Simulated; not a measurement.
# honeycomb BAs 3 layers: electron bands

Honeycomb BAs 3 layers; a = 3.371 Å in the plane. These bands were computed with PBE (a plane-wave cutoff of 420 eV and 18 × 18 × 1 k-points). Zero is the top of the valence band.

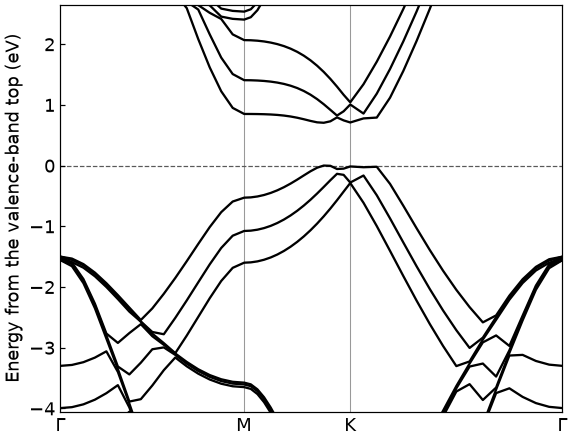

Both band edges lie between K and M (about 25 % of the way from K) on this path. The smallest gap on the path, 0.70 eV, is a vertical one to within 0.01 eV. Another maximum, at K, lies only 15 meV lower. Another minimum, at K, lies only 5 meV higher. Gaps from PBE tend to fall short of measured ones, often by a third or more. The run leaves out spin–orbit coupling, which splits some of these bands by up to a few tenths of an eV.

```
point  highest filled (eV)  lowest empty (eV)  difference (eV)
    Γ                −1.50               3.63             5.13
    M                −0.53               0.85             1.38
    K                −0.01               0.71             0.72
```

Some of these levels lie outside the frame of the plot.

Run time: 17 s on 2 threads of AMD EPYC 9R14 (Zen 4), shared host (SCF, bands and DOS, PBE-D3(BJ), BAs, 6 atoms, k-mesh 18×18×1, cutoff 420 eV).
